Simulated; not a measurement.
# From PBEsol to G0W0: WTe2/WTe2 (multilayer of trigonal-prismatic sheets), part 2 of 2

Wanted: the gap of WTe2/WTe2 (multilayer of trigonal-prismatic sheets) with a many-body correction, and the time that it takes.

PBEsol, then G0W0 on it, plane waves, PAW. Known limits of the many-body steps: finite bands, screening cutoff and k mesh; no spin-orbit coupling in G0W0; screening cutoff under 40 eV in some runs.

So far. Step 2 (The PBEsol band structure): Over mesh and path the gap is 0.843 eV, from k = Γ to k = (0.200, 0.200, 0.000). The least direct gap found is 1.290 eV, at k = (0.333, 0.333, 0.000). On the 6×6×1 mesh alone the same run gives 0.930 eV, so that mesh misses an edge of PBEsol: 0.930 − 0.843 = +0.087 eV. The program's warnings for this run: xc potential rough in thin density.

## Step 3: The quasiparticle correction

G0W0 replaces the xc potential by a self-energy built once from the orbitals of the start. Levels are corrected in the window of bands that the input names, at points of the mesh.

This step: G0W0 on PBEsol, plane waves, PAW.

Contents of input.yaml:

```yaml
crystal:
  lattice:
    - [3.4430240808, 0.0, 0.0]
    - [-1.7215120404, 2.9817463198, 0.0]
    - [0.0, 0.0, 43.9]
  atoms:
    - { symbol: W, position: [0.3333333333, 0.6666666667, 0.4237814012] }
    - { symbol: Te, position: [0.6666666667, 0.3333333333, 0.4653932267] }
    - { symbol: Te, position: [0.6666666667, 0.3333333333, 0.3822374174] }
    - { symbol: W, position: [0.6666666667, 0.3333333333, 0.5762185988] }
    - { symbol: Te, position: [0.3333333333, 0.6666666667, 0.6177625826] }
    - { symbol: Te, position: [0.3333333333, 0.6666666667, 0.5346067733] }
  periodic: [true, true, false]
kpoints:
  mp_grid: { grid: [9, 9, 1] }
hamiltonian:
  xc: pbesol
scf:
  occupations: { method: fixed }
  convergence: { dr2_threshold: 1.0e-10 }
gw:
  n_empty_bands: 599
  ecut_chi: 70.0
  qp_bands: [v2, c2]
  qp_kpoints: band_edges
  screening: { model: contour_deformation }
```

On the command line:

```console
> dft run input.yaml --threads 3 --pin off --max-ram 92160MiB --backend cuda --events-out ev --progress --plain --runs-dir out --devices 1 --max-vram 13GiB
```

Numbers of over 12 decimals in the logs are rounded to 6 here.

Log:

```text
GPUs: using 1 of 1 available (devices: 1).
[...]
GPU FFT provider: cuFFT
GPU libraries: cuBLAS 13.8.2, cuFFT 12.4.0, cuSOLVER 12.3.4
Crystal: 6 atoms, lattice volume = 450.687 Å³
Basis set: ecut = 420 eV, 8739 PW (Γ)
Bands: 56, of which v1, the nominal top of the filled ones, is band 46 counted from 1 (45 counted from 0)
Symmetry: 12 space group operations
[...]
k-points: 12 of 81
[...]
GPU buffer pool allocated for 172800 grid points (all kernels)
[...]
SCF iter   1: F=—  HF=-48119.566787 eV  |F-HF|=—  |Δ(HF+E_count)|=         —  Δρ=2.81e-3  dr2=5.21e-2  ethr=1.77e-3  ⟨swp⟩=7.0  Hψ=3074  notcnv=0  defer=87
[...]
SCF iter  13: F=-48119.566555 eV  HF=-48119.566555 eV  |F-HF|=3.64e-11  |Δ(HF+E_count)|=  1.75e-10  Δρ=1.84e-8  dr2=1.28e-11  ethr=1.00e-12  ⟨swp⟩=2.4  Hψ=1619  notcnv=0
SCF 1 converged in 13 iterations: F = -48119.566555 eV  dr2 = 1.28e-11
[...]
NSCF: frozen V_eff on 12 k-points
the band table was solved once the SCF had ended and its energy, with any forces and stress, was formed, with the checks that follow a solve (3583 applications of the Hamiltonian). They found nothing against the state; the energy, forces and stress were not computed again (output.eigenvalues in the input reference)
[...]
G₀W₀ screening: q 1/12
[... further progress lines ...]
[...]
SCF converged after 13 iterations
Free energy (F): -48119.566555 eV
[...]
Internal energy: -48119.566555 eV  (E = F + TS)
E sigma→0 (E₀):  -48119.566555 eV
Fermi energy:    -4.546095 eV
[...]
--- Band table (eV; the first three rows and the last of 12) ---
  k-point 0: bands = [... 42 lower, -5.4808, -5.4416, -5.4416, -4.5461, -1.4260 (-1.4260°), -1.4260 (-1.4260°), -1.2590 (-1.2590°), -1.2590 (-1.2590°), ... 6 higher]
  k-point 1: bands = [... 42 lower, -5.6982, -5.5442, -5.5062, -4.7024, -1.9896, -1.9277, -1.9114, -1.8139, ... 6 higher]
  k-point 2: bands = [... 42 lower, -5.8553, -5.7919, -5.7008, -5.4568, -3.0637, -2.7690, -2.2964, -2.2412, ... 6 higher]
  k-point 11: bands = [... 42 lower, -6.7032, -6.7032, -4.9003, -4.6239, -3.3328, -3.3328, -3.2095, -2.3953, ... 6 higher]
  ° read free of the cell's end (the report's vacuum.weakly_bound_levels)
--- G₀W₀: contour deformation, 7 samples at zero and on the imaginary axis and 2 off it, 81 q-points, 599 empty bands' worth ---
  eigenvalues of the whole cell's RPA ε∞ on this k-mesh (on a slab, of 1 + 4πα/V) = 1.2806, 6.5735, 6.5735; static W/v taken at q = 0 is 0.310151
  bands read: the sum over 645 bands ends inside a degenerate multiplet in 2 slots, whose members it reads at an even weight; the widest, k=0: bands 645 to 646 (counted from 1) at 1/2 each
  gw.qp_kpoints: band_edges: 10 of 12 stored k-points solved, in 1 pass; an edge of the gap read off the rows below is read off those points alone
    valence top: of the k-points left out ik 5 came nearest to being solved in a further pass, in band 46 (counted from 1, as in the quasiparticle table): it holds the edge there only if its correction is more favourable than any solved in that band by at least 0.552 eV; those differ by 0.165 eV
    conduction bottom: of the k-points left out ik 2 came nearest to being solved in a further pass, in band 47 (counted from 1, as in the quasiparticle table): it holds the edge there only if its correction is more favourable than any solved in that band by at least 0.522 eV; those differ by 0.111 eV
    ik  band        ε_KS         Σx   Σc(E_QP)       V_xc       Z   E_QP_lin       E_QP  E_QP is
     0    45     -5.4416   -19.7532     0.9771   -18.8659  0.7368    -5.3520    -5.3517  root
     0    46     -4.5461   -18.1080     0.4611   -17.6997  0.7459    -4.4933    -4.4932  root
     0    47     -1.4260   -12.7838    -3.7983   -17.0661  0.7346    -0.9339    -0.9419  root
     0    48     -1.4260   -12.7838    -3.7983   -17.0661  0.7346    -0.9339    -0.9419  root
     1    45     -5.5062   -17.9168     1.0933   -16.7675  0.7367    -5.5624    -5.5622  root
     1    46     -4.7024   -17.9149     0.6154   -17.3185  0.7486    -4.6834    -4.6834  root
     1    47     -1.9896   -12.4661    -3.7810   -16.7109  0.7333    -1.5160    -1.5258  root
     1    48     -1.9277   -12.7498    -3.7639   -17.0369  0.7410    -1.3946    -1.4045  root
     3    45     -5.4072   -17.7313     1.1674   -16.4917  0.7414    -5.4795    -5.4794  root
     3    46     -5.2510   -17.9830     1.0512   -16.8904  0.7420    -5.2924    -5.2924  root
     3    47     -3.1671   -13.4400    -3.7012   -17.6133  0.7344    -2.6887    -2.6950  root
     3    48     -2.8521   -13.2465    -3.8091   -17.5322  0.7312    -2.3678    -2.3755  root
     4    45     -5.1901   -16.7426     1.1119   -15.4959  0.7538    -5.3253    -5.3249  root
     4    46     -4.9232   -17.0026     0.9866   -15.9147  0.7563    -5.0246    -5.0244  root
     4    47     -2.7571   -13.4383    -3.9888   -17.9132  0.7266    -2.2623    -2.2710  root
     4    48     -2.7058   -15.9626    -4.1147   -20.6452  0.7109    -2.1258    -2.1379  root
     6    45     -5.3722   -18.4519     1.0037   -17.4609  0.7275    -5.3595    -5.3595  root
     6    46     -5.2385   -18.5367     0.9288   -17.6299  0.7318    -5.2165    -5.2165  root
     6    47     -3.5298   -13.0320    -3.2683   -16.7304  0.7449    -3.0954    -3.0997  root
     6    48     -3.0780   -13.0679    -3.5244   -17.0550  0.7389    -2.6092    -2.6153  root
     7    45     -5.2353   -17.2436     0.8820   -16.3156  0.7371    -5.2814    -5.2813  root
     7    46     -5.0678   -17.4794     0.8229   -16.6285  0.7402    -5.0959    -5.0959  root
     7    47     -3.2869   -13.8390    -3.5550   -17.8680  0.7352    -2.8071    -2.8130  root
     7    48     -2.8454   -13.7700    -3.7625   -18.0160  0.7289    -2.3539    -2.3619  root
     8    45     -5.2286   -16.4289     0.8333   -15.5082  0.7406    -5.3162    -5.3160  root
     8    46     -4.9410   -17.0410     0.7138   -16.2867  0.7429    -4.9815    -4.9814  root
     8    47     -2.7828   -15.3966    -4.0457   -19.9835  0.7152    -2.2306    -2.2415  root
     8    48     -2.6745   -15.3452    -4.1411   -20.0254  0.7116    -2.1240    -2.1355  root
     9    45     -5.2529   -17.7905     0.7746   -17.0336  0.7279    -5.2352    -5.2352  root
     9    46     -5.0960   -17.9102     0.7101   -17.2258  0.7316    -5.0703    -5.0703  root
     9    47     -3.5877   -13.4374    -3.2466   -17.1165  0.7430    -3.1509    -3.1551  root
     9    48     -2.9920   -13.2979    -3.5513   -17.3064  0.7362    -2.5287    -2.5348  root
    10    45     -5.1413   -16.9878     0.5771   -16.4076  0.7312    -5.1444    -5.1444  root
    10    46     -4.8967   -17.4390     0.4256   -17.0506  0.7327    -4.8595    -4.8595  root
    10    47     -3.1428   -14.3018    -3.6336   -18.4212  0.7311    -2.6504    -2.6570  root
    10    48     -2.8958   -14.7535    -3.8691   -19.1384  0.7224    -2.3711    -2.3801  root
    11    45     -4.9003   -16.9728     0.3522   -16.6329  0.7326    -4.8880    -4.8880  root
    11    46     -4.6239   -17.5364     0.1732   -17.4267  0.7325    -4.5605    -4.5604  root
    11    47     -3.3328   -14.9959    -3.6664   -19.1973  0.7261    -2.7902    -2.7978  root
    11    48     -3.3328   -14.9959    -3.6664   -19.1973  0.7261    -2.7902    -2.7978  root
```

It took 98 s on 1 × NVIDIA H100 80GB HBM3 (shared by 6 runs) with 3 threads of AMD EPYC 7R13 (Zen 3), shared host; peak memory 3.2 GiB; 2.8 min of CPU time.

Numbers from this step:

```
bands summed                                    : 645
plane waves in the screening matrix             : 629
q-points in the mesh                            : 81
G0W0 gap over the corrected points              : 1.338 eV
k of the valence top                            : 0, 0, 0
k of the conduction bottom                      : 0.2222, 0.2222, 0
starting gap on the mesh                        : 0.9584 eV
Z at the valence top                            : 0.7459
Z at the conduction bottom                      : 0.7430
least direct G0W0 gap over the corrected points : 1.763 eV
```

Over 10 of 12 irreducible mesh points the G0W0 gap is 1.338 eV, from k = Γ to k = (0.222, 0.222, 0.000). The PBEsol gap of this run on the mesh is 0.958 eV. The two states that bound the G0W0 gap lie that far apart at the start, so the correction of the gap is 1.338 − 0.958 = +0.380 eV. The start of this run differs from the step before in mesh (6×6×1 and 9×9×1).

Labels follow the order of the start: v1 is the top filled band, c1 the lowest empty one; levels that stay degenerate share a row, the window can cut a multiplet, doubted levels are not marked in this list, bands outside the window were not corrected, and the list may be a part of the corrected levels. Levels before and after the correction, in eV, zero at the valence-band top of each column:

|  | conduction bottom | valence top |
| --- | --- | --- |
| Kohn-Sham | 0.96 | 0.00 |
| G0W0 | 1.34 | 0.00 |

|  | level | occupation | energy (eV) |
| --- | --- | --- | --- |
| Kohn-Sham | Γ v2 | 2 | -0.896 |
| Kohn-Sham | Γ v1 | 2 | 0.000 |
| Kohn-Sham | Γ c1-c2 | 0 | 3.120 |
| Kohn-Sham | (0.222 0.222 0) v2 | 2 | -0.707 |
| Kohn-Sham | (0.222 0.222 0) v1 | 2 | -0.550 |
| Kohn-Sham | (0.222 0.222 0) c1 | 0 | 0.958 |
| Kohn-Sham | (0.222 0.222 0) c2 | 0 | 1.554 |
| G0W0 | Γ v2 | 2 | -0.859 |
| G0W0 | Γ v1 | 2 | 0.000 |
| G0W0 | Γ c1-c2 | 0 | 3.551 |
| G0W0 | (0.222 0.222 0) v2 | 2 | -0.742 |
| G0W0 | (0.222 0.222 0) v1 | 2 | -0.577 |
| G0W0 | (0.222 0.222 0) c1 | 0 | 1.338 |
| G0W0 | (0.222 0.222 0) c2 | 0 | 1.958 |

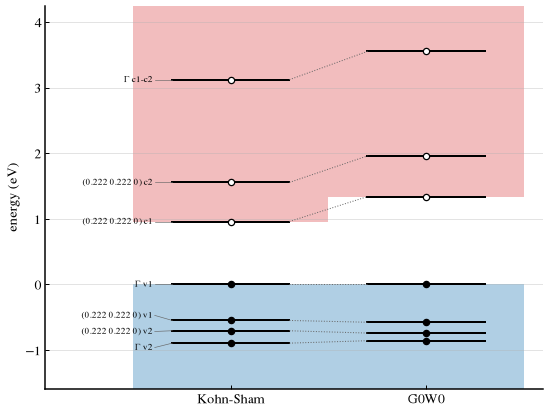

Levels before and after the correction. Shaded: valence and conduction bands. Filled marks are occupied levels, open marks empty ones.

The parts of the quasiparticle energy for the two states that bound the G0W0 gap, in eV on the run's own scale (QP = start + Σx + Σc − Vxc, with Σc at the quasiparticle energy):

| edge | k | band | start | Σx | Σc | Vxc | Z | QP |
| --- | --- | --- | --- | --- | --- | --- | --- | --- |
| valence top | Γ | 46 | −4.546 | −18.108 | 0.461 | −17.700 | 0.746 | −4.493 |
| conduction bottom | (0.222, 0.222, 0.000) | 47 | −3.588 | −13.437 | −3.247 | −17.116 | 0.743 | −3.155 |

## Step 4: Spin-orbit coupling in PBEsol

This run has two-component orbitals with spin-orbit coupling.

This step: DFT, PBEsol with spin-orbit coupling, plane waves, PAW.

input.yaml, the sections that differ from step 3:

```yaml
kpoints:
  mp_grid: { grid: [6, 6, 1] }
  band_path:
    path:
      - [0.0, 0.0, 0.0]
      - [0.5, 0.0, 0.0]
      - [0.3333333333, 0.3333333333, 0.0]
      - [0.2, 0.2, 0.0]
    npoints: 1
scf:
  occupations: { method: fermi_dirac, width: 0.02 }
  n_extra_bands: 12
magnetization:
  noncollinear: true
  spin_orbit: true
output:
  eigenvalues: true
# crystal, hamiltonian: as in step 3
# gw: removed
```

Log:

```text
[...]
GPUs: using 1 of 1 available (devices: 1).
[...]
non-collinear run that drives no moment, with spin-orbit: no starting moment large enough to seed its density (crystal.atoms[].spin), no starting occupations that ask for one, no magnetisation constraint and no magnetic field, so the semilocal B_xc is pinned to zero
[...]
GPU FFT provider: cuFFT
GPU libraries: cuBLAS 13.8.2, cuFFT 12.4.0, cuSOLVER 12.3.4
Crystal: 6 atoms, lattice volume = 450.687 Å³
Basis set: ecut = 420 eV, 8739 PW (Γ)
Bands: 104, of which v1, the nominal top of the filled ones, is band 92 counted from 1 (91 counted from 0)
Symmetry: 12 space group operations + 12 with time reversal
[...]
k-points: 7 of 36
Projection manifold: j_resolved (fully-relativistic pseudo-atomic orbitals)
[...]
GPU buffer pool allocated for 172800 grid points (all kernels)
[...]
SCF iter   1: F=—  HF=-48179.417489 eV  |F-HF|=—  |Δ(HF+E_count)|=         —  Δρ=1.76e-2  dr2=6.01e0  dr2_m=0.00e0 (ungated)  ethr=3.10e-3  |M|=0.00e0 ∫|m|=0.00e0 μB  |m|>n=0.0e0 m-floor=0.0e0 τ_xc=0.0e0  β_m=0.30  ⟨swp⟩=11.1  Hψ=2398  notcnv=0
[...]
spin=Noncollinear: Resta preconditioning applied to the charge; magnetization (m_x, m_y, m_z) channels mix plain (no charge-response kernel on spin).
SCF iter   2: F=—  HF=-48178.616292 eV  |F-HF|=—  |Δ(HF+E_count)|=   8.01e-1  Δρ=1.19e-2  dr2=7.81e-1  dr2_m=0.00e0 (ungated)  ethr=3.10e-3  |M|=0.00e0 ∫|m|=0.00e0 μB  |m|>n=0.0e0 m-floor=0.0e0 τ_xc=0.0e0  β_m=0.35  ⟨swp⟩=3.6  Hψ=580  notcnv=0  defer=44
[...]
SCF iter  10: F=-48178.388126 eV  HF=-48178.388126 eV  |F-HF|=1.37e-8  |Δ(HF+E_count)|=   2.20e-7  Δρ=3.32e-6  dr2=6.10e-8  dr2_m=0.00e0 (ungated)  ethr=1.09e-10  |M|=0.00e0 ∫|m|=0.00e0 μB  |m|>n=0.0e0 m-floor=0.0e0 τ_xc=0.0e0  ⟨swp⟩=16.4  Hψ=2528  notcnv=0
SCF 1 converged in 10 iterations: F = -48178.388126 eV  dr2 = 6.10e-8
[...]
concurrent solve slots: 2 of 3 are kept, ahead of what memory takes: no pass of the eigensolver takes more rounds on 2
[...]
SCF converged after 10 iterations
Magnetization: |M| = 0.0000 μB,  M = (+0.0000, +0.0000, +0.0000) μB
Absolute magnetization: 0.0000 μB (∫|m|)
  site 0: m = (+0.0000, +0.0000, +0.0000) μB, |m| = 0.0000 μB  (R = 1.11 Å)
  site 1: m = (+0.0000, +0.0000, +0.0000) μB, |m| = 0.0000 μB  (R = 1.11 Å)
  site 2: m = (+0.0000, +0.0000, +0.0000) μB, |m| = 0.0000 μB  (R = 1.11 Å)
  site 3: m = (+0.0000, +0.0000, +0.0000) μB, |m| = 0.0000 μB  (R = 1.11 Å)
  site 4: m = (+0.0000, +0.0000, +0.0000) μB, |m| = 0.0000 μB  (R = 1.11 Å)
  site 5: m = (+0.0000, +0.0000, +0.0000) μB, |m| = 0.0000 μB  (R = 1.11 Å)
Free energy (F): -48178.388126 eV
[...]
Internal energy: -48178.388126 eV  (E = F + TS)
E sigma→0 (E₀):  -48178.388126 eV
Fermi energy:    -4.024875 eV
[...]
--- Band table (eV; the first three rows and the last of 7) ---
  k-point 0: bands = [... 88 lower, -5.1849, -5.1849, -4.4457, -4.4457, -1.7702 (-1.7702°), -1.7702 (-1.7702°), -1.6319 (-1.6319°), -1.6319 (-1.6319°), ... 8 higher]
  k-point 1: bands = [... 88 lower, -5.4137, -5.4137, -4.9556, -4.9556, -2.5968, -2.5968, -2.4167, -2.4167, ... 8 higher]
  k-point 2: bands = [... 88 lower, -5.3204, -5.3204, -5.1745, -5.1745, -3.1398, -3.1398, -2.8378, -2.8378, ... 8 higher]
  k-point 6: bands = [... 88 lower, -4.9884, -4.9884, -4.4658, -4.4658, -3.4547, -3.4547, -3.3156, -3.3156, ... 8 higher]
  ° read free of the cell's end (the report's vacuum.weakly_bound_levels)
```

Wall time 11 s (1 × NVIDIA H100 80GB HBM3 (shared by 6 runs) with 3 threads); peak memory 1.2 GiB; 7.4 s of CPU time.

Numbers from this step:

| Item | Value |
| --- | --- |
| gap | 0.7465 eV |
| valence top at | Γ |
| conduction bottom at | k = (0.200, 0.200, 0.000) |
| least direct gap | 1.011 eV |
| cell height | 43.90 Å |
| thickness between outer atoms | 10.34 Å |
| ionisation potential (top face) | 4.446 eV |
| electron affinity (top face) | 3.699 eV |

Over mesh and listed points the gap is 0.747 eV, from k = Γ to k = (0.200, 0.200, 0.000). The least direct gap found is 1.011 eV, at k = (0.333, 0.333, 0.000). On the 6×6×1 mesh alone the same run gives 0.867 eV, so that mesh misses an edge of PBEsol+SOC: 0.867 − 0.747 = +0.120 eV. PBEsol+SOC against PBEsol: 0.747 − 0.843 = −0.096 eV, with the same mesh, set of files (read in its fully relativistic form for the spin-orbit run) and cutoff, and both edges at the same k points. The spin-orbit run sees mesh and listed points alone, so its gap is an upper bound: the coupling can move an edge off these points, and the change over the zone, its sign included where it is small, is not known.

## Step 5: Side by side

Each gap is the least one over the points named; times are wall times on shared hosts, not benchmarks. A G0W0 time includes the run's own self-consistent start. Runs with listed points see these and the mesh alone, so an edge that moves elsewhere is missed. Rows marked * are further runs, not shown as steps, whose inputs differ from the G0W0 step on the same start in the columns given; solver thresholds can differ too.

| level | mesh | files, cutoff | bands summed, screening | points | gap (eV) | valence top | conduction bottom | least direct gap (eV) | time |
| --- | --- | --- | --- | --- | --- | --- | --- | --- | --- |
| PBEsol | 6×6×1 | soft_2 PAW, 420 eV | - | mesh and path | 0.843 | Γ | (0.200, 0.200, 0.000) | 1.290 | 8.1 s |
| PBEsol+SOC | 6×6×1 | soft_2 PAW, 420 eV | - | mesh and listed points | 0.747 | Γ | (0.200, 0.200, 0.000) | 1.011 | 11 s |
| G0W0@PBEsol* | 9×9×1 | soft_2 PAW, 420 eV | 285, 38 eV | 10 of 12 irreducible mesh points | 1.269 | Γ | (0.222, 0.222, 0.000) | 1.775 | 45 s |
| G0W0@PBEsol | 9×9×1 | soft_2 PAW, 420 eV | 645, 70 eV | 10 of 12 irreducible mesh points | 1.338 | Γ | (0.222, 0.222, 0.000) | 1.763 | 98 s |

## Step 6: Summary of results

- PBEsol gap over mesh and path: 0.843 eV, from k = Γ to k = (0.200, 0.200, 0.000)
- G0W0@PBEsol gap over 10 of 12 irreducible mesh points: 1.338 eV, from k = Γ to k = (0.222, 0.222, 0.000)
- PBEsol+SOC gap over mesh and listed points: 0.747 eV
- GW settings: 9×9×1 mesh, 599 empty bands, screening to 70 eV
- known limits: finite bands, screening cutoff and k mesh; no spin-orbit coupling in G0W0; screening cutoff under 40 eV in some runs

Over 10 of 12 irreducible mesh points the G0W0 gap is 1.338 eV, from k = Γ to k = (0.222, 0.222, 0.000). The PBEsol gap of this run on the mesh is 0.958 eV. The two states that bound the G0W0 gap lie that far apart at the start, so the correction of the gap is 1.338 − 0.958 = +0.380 eV. The valence state moves by −4.493 − (−4.546) = +0.053 eV and the conduction state by −3.155 − (−3.588) = +0.433 eV, on the run's own scale; with 285 bands the edge states move by +0.421 and +0.732 eV, so the split between the edges depends on the bands and cutoff. Over mesh and path, PBEsol puts the conduction bottom at k = (0.200, 0.200, 0.000), where no G0W0 correction was computed. The G0W0 gap over the whole zone is therefore not known from this run; at its settings it can only be equal to or under the 1.338 eV found, and no correction is carried over from another point. For the start itself the gap is 0.843 eV over mesh and path and 0.958 eV on the mesh of the G0W0 run, in runs that differ in mesh (6×6×1 and 9×9×1). From 285 bands and 38 eV to 645 bands and 70 eV the gap moves by 1.338 − 1.269 = +0.069 eV; bands and screening cutoff rise together, so their parts are not told apart. Two runs can't test a law of convergence, so the limit is not known. PBEsol+SOC against PBEsol: 0.747 − 0.843 = −0.096 eV, with the same mesh, set of files (read in its fully relativistic form for the spin-orbit run) and cutoff, and both edges at the same k points. The spin-orbit run sees mesh and listed points alone, so its gap is an upper bound: the coupling can move an edge off these points, and the change over the zone, its sign included where it is small, is not known. What spin-orbit coupling does to the G0W0 levels was not computed, so no sum with the G0W0 gap is formed. The G0W0 runs are scalar-relativistic. No pair of G0W0 runs that differ in the mesh alone is shown (9×9×1 is a supercell whose nearest images lie 31 Å apart), so the error from the mesh is not known here. G0W0 is shown with one set of atomic data (soft_2 PAW), so the error from the files is not known here. A screening cutoff under 40 eV is crude: G0W0@PBEsol with 285 bands at 38 eV.

[Paths, hosts, dates, memory and timing lines, banners, echoed tables and standing remarks are left out of the program output.]

[Logs are printed without paths, hosts, clocks, repeated set-up lines and the standing remarks that a program may print on its own settings, such as how far it seeks lower states.]

[Runs of the session that timed out or met a known fault of the program may be left out.]

[Cells called generated may have been cut or substituted from an entry of the Crystallography Open Database or the Materials Project.]

[Hosts, paths, dates, database ids (printed as entryN), source tags and the programs' standing remarks are cut or masked in the printed files.]
